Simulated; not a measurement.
Pu⁷⁰⁺ (Z = 94, 24 electrons) in the configuration [Ar] 3d6. Level of theory: scalar-relativistic Kohn-Sham, SCAN, spin-unpolarised, spherical densities, finite nucleus. Computed with the in-house radial solver.

```
Z 94
configuration [Ar] 3d6
relativity scalar-relativistic
functional scan,scan
spin unpolarised
nucleus finite rms 5.8948 fm
c 137.035999084
```

Wanted: the electron density ρ(r) on a logarithmic scale.

The density falls from 3.0×10⁶ electrons/bohr³ at the inner end (r = 0.00053 bohr) to 0.001 at r = 0.479 bohr, a common measure of the size of an atom or ion. The steps in the slope mark the shells; the radial density has its minima at 0.017 and 0.082 bohr.

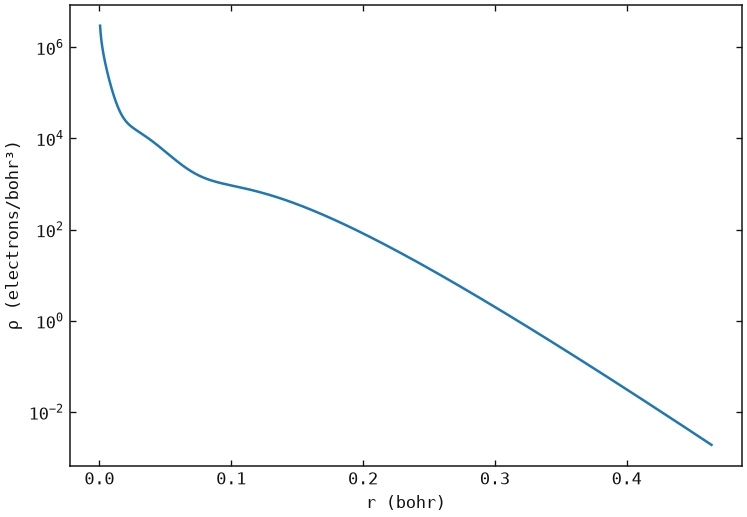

Cost: the run behind this took 3.4 s (wall time) on one thread (processor not recorded).
